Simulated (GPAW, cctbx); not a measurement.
# Structure factors of ZnSnSb₂ by PBE, LDA and revPBE

ZnSnSb₂, tetragonal, space group I4̄2d (No. 122), a = 6.369 Å and c = 12.801 Å. The same cell was run with PBE, LDA and revPBE in GPAW, and the bars show how far three structure factors of the conventional cell lie from those by PBE. The cell and the atoms were relaxed with PBE first. Core electrons are frozen as in free atoms.

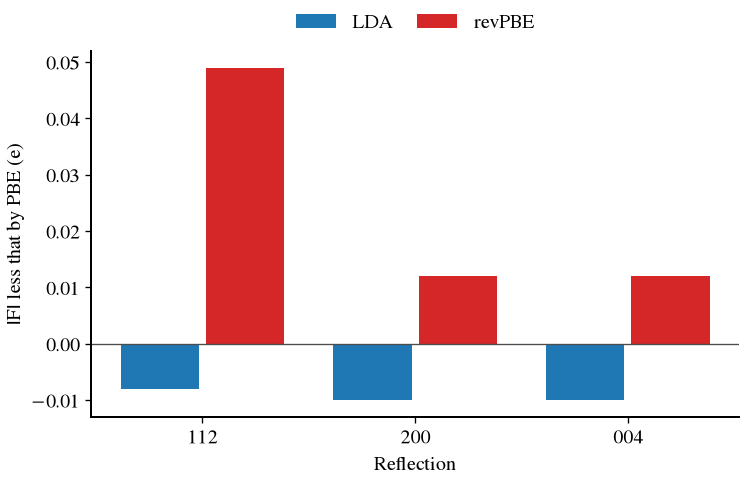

| functional | F(112) (e) | F(200) (e) | F(004) (e) |
| --- | --- | --- | --- |
| PBE | 455.146 | 65.294 | 74.700 |
| LDA | 455.138 | 65.284 | 74.690 |
| revPBE | 455.195 | 65.306 | 74.712 |

The largest difference is 0.049 e, by revPBE on 112. For comparison, bonding itself changes |F| of 112 by 0.843 e with PBE, so the choice of functional is a small correction to it. Whether ZnSnSb₂ takes this structure at room conditions isn't tested here.

Unless a measurement is named, the values are calculated.

Run times and hardware (ZnSnSb2), on shared hosts:

| program | run | level | atoms | k-mesh | cutoff | hardware | runs | wall time |
| --- | --- | --- | --- | --- | --- | --- | --- | --- |
| GPAW | SCF and density | PBE | 8 | 4×4×4 | 450 eV | 4 MPI ranks of Arm Neoverse V2 | 1 | 64 s |
| cctbx | structure factors | – | – | – | – | 1 thread of Arm Neoverse V2 | 3 | 0.27 to 0.29 s each |
| GPAW | SCF and density | LDA | 8 | 4×4×4 | 450 eV | 4 MPI ranks of Arm Neoverse V2 | 1 | 58 s |
| GPAW | SCF and density | revPBE | 8 | 4×4×4 | 450 eV | 4 MPI ranks of Arm Neoverse V2 | 1 | 66 s |

Each time is that of one step. Some steps read the files of earlier runs, which need not all be listed here.
